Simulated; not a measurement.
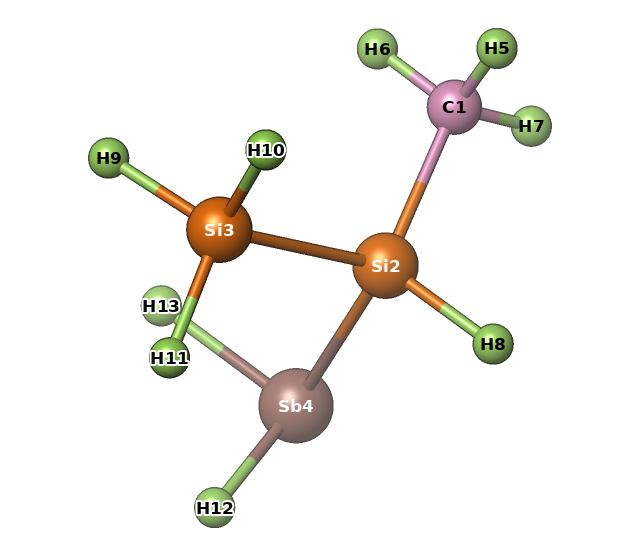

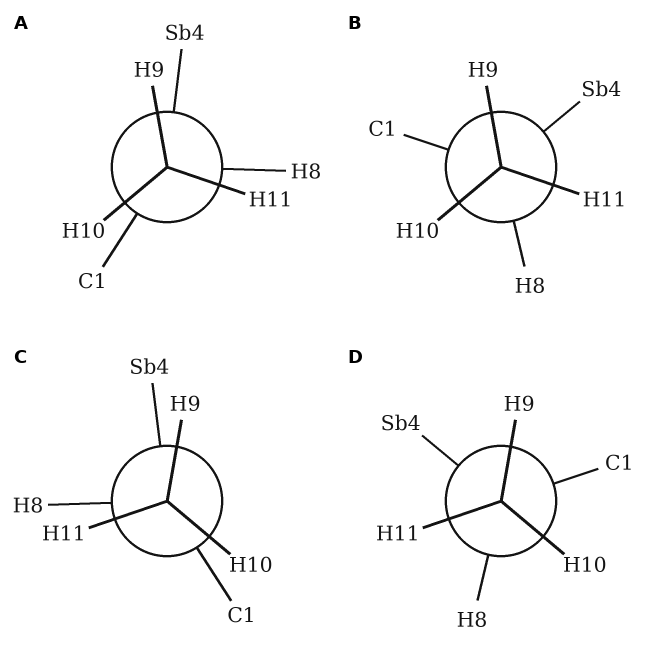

Depth is shown by fading: the farther an atom, the more it takes the colour of the background. Bonds that would overlap in a projection are set slightly apart. Computed geometry: PBE0-D4/def2-TZVP optimisation. No frequency run is at hand to confirm it as a minimum.

> Which Newman projection shows the view along Si3–Si2, with Si3 in front?

D. The torsion angle H9–Si3–Si2–Sb4 is −60°, synclinal (gauche).

Cost: a run of the PBE0-D4/def2-TZVP relaxation behind this (13 atoms in its input) took 65 s on 4 threads of Arm Neoverse N1. The host was shared with other jobs. The program was a development build.
